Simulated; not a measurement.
**C4H4Ge: density, localisation and related maps**

Input

```
crystal:
  periodic: [false, false, false]
  atoms:
    - {symbol: Ge, position_ang: [-0.820512, -0.031052, -0.561041]}
    - {symbol: C, position_ang: [-0.780651, -0.020646, 1.337780]}
    - {symbol: C, position_ang: [-0.758697, -0.017623, 2.553031]}
    - {symbol: H, position_ang: [-0.740126, -0.015047, 3.628613]}
    - {symbol: C, position_ang: [0.963008, 0.025804, -1.211431]}
    - {symbol: C, position_ang: [2.101588, 0.068351, -1.634693]}
    - {symbol: H, position_ang: [3.109539, 0.104854, -2.008766]}
    - {symbol: H, position_ang: [-1.578757, 1.204989, -1.058455]}
    - {symbol: H, position_ang: [-1.495383, -1.319629, -1.045047]}
basis:
  gaussian: {orbitals: def2-TZVP, initial_orbitals: start.molden}
hamiltonian: {xc: pbe0, dispersion: d4}
scf: {omitted_lower_state_checks: [starts]}
output: {orbitals: {seedname: orbitals}}
```

Launched as:

```sh
dft run in.yaml --threads 2 --pin off --events-out ev --progress --plain --max-ram 4352MiB
```

Geometry: PBE0-D4/def2-SVP.

Computed with RKS PBE0-D4/def2-TZVP.

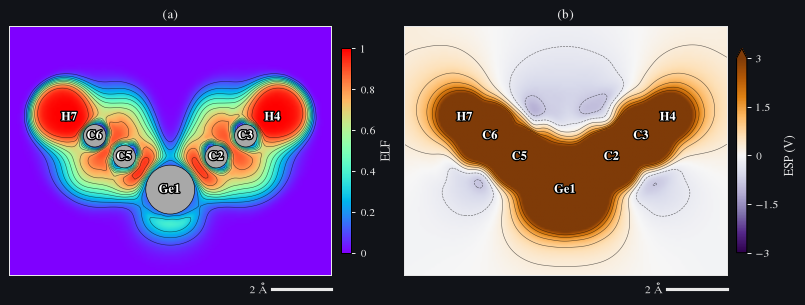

Figure 1. (a) ELF; (b) electrostatic potential on the plane of atoms C2, Ge1 and C5. Grey discs cover the atomic cores in the ELF map.

### What do the fields say about this system?

- Atoms in the plane: Ge, C and H.
- C–C (1.22 Å): the ELF peaks at about 0.85 between the atoms (a multiple bond).
- C–Ge (1.90 Å): the ELF peaks at about 0.95 in the valence shell of C, 0.7 Å from its nucleus, and is about 0.65 at the midpoint.
- C–H (1.08 Å): the ELF climbs to about 1 towards the hydrogen, as it does in any bond to H (an ordinary covalent bond to hydrogen).
- In this plane, outside the dense part of the molecule, the potential is most negative (−1.1 V) near C2 and C5.

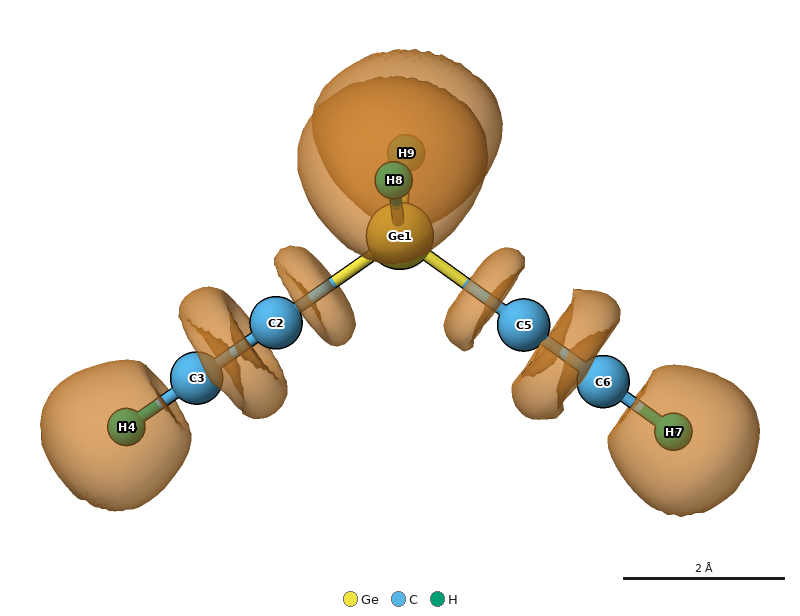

Figure 2. Isosurface of the ELF at 0.8 (orange), seen across its widest extent. Core shells and regions of very low density are left out.

### What do the ELF domains correspond to?

The surface consists of two regions between bonded C–C atoms (shared pairs), four regions around hydrogen nuclei and two lobes of the valence shell of C pointing towards Ge (polar bonds).

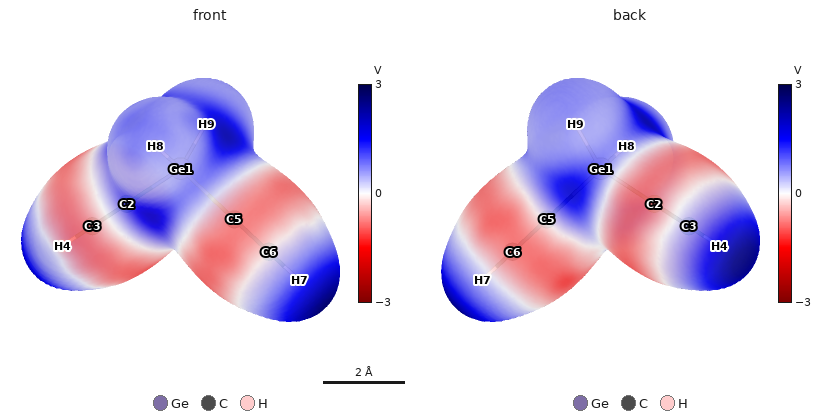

Figure 3. The electrostatic potential painted on the density surface at 0.004 e/bohr³, seen from the front and from behind; the colour scale runs from red (negative) to blue (positive).

### Which sites attract a positive test charge, and which a negative one?

A positive charge is drawn to the negative regions and a negative charge to the positive ones. The most negative region (about −1.0 V, or −23 kcal/mol for a unit charge) lies over C5 and C6, the most positive (about +2.6 V, or +60 kcal/mol for a unit charge) over H4 and H7.

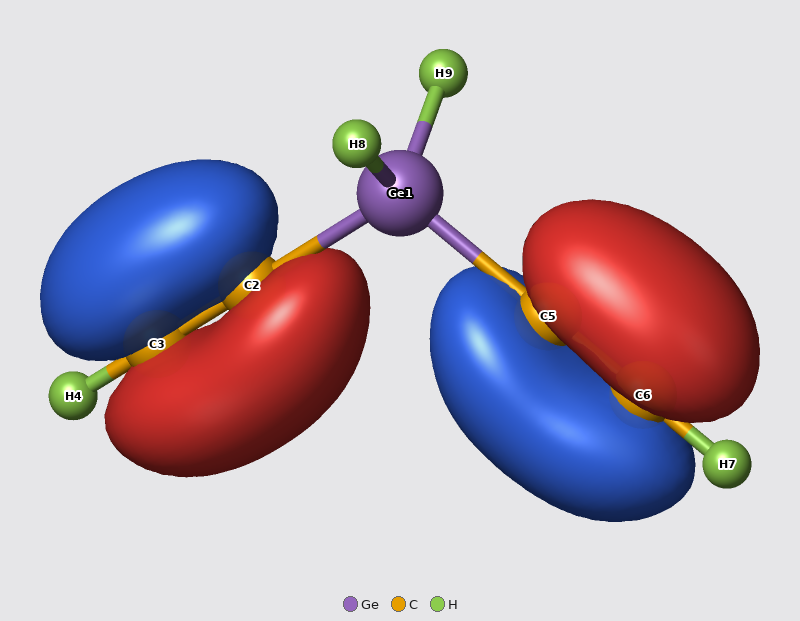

Figure 4. The HOMO−1 at ±0.1 Å⁻³ᐟ² (blue and red are the two phases), seen at a tilt.

### What is the character of this orbital?

Its weight (Hirshfeld) is mainly on C3 (about 25 %), C6 (about 25 %), C5 (about 25 %) and C2 (about 25 %). Its energy is −8.22 eV.

Run time: the PBE0-D4/def2-TZVP single point behind this (9 atoms in its input) took 3.3 s on 2 threads of Intel Xeon 6975P-C. The host was shared with other jobs. The program was a development build.
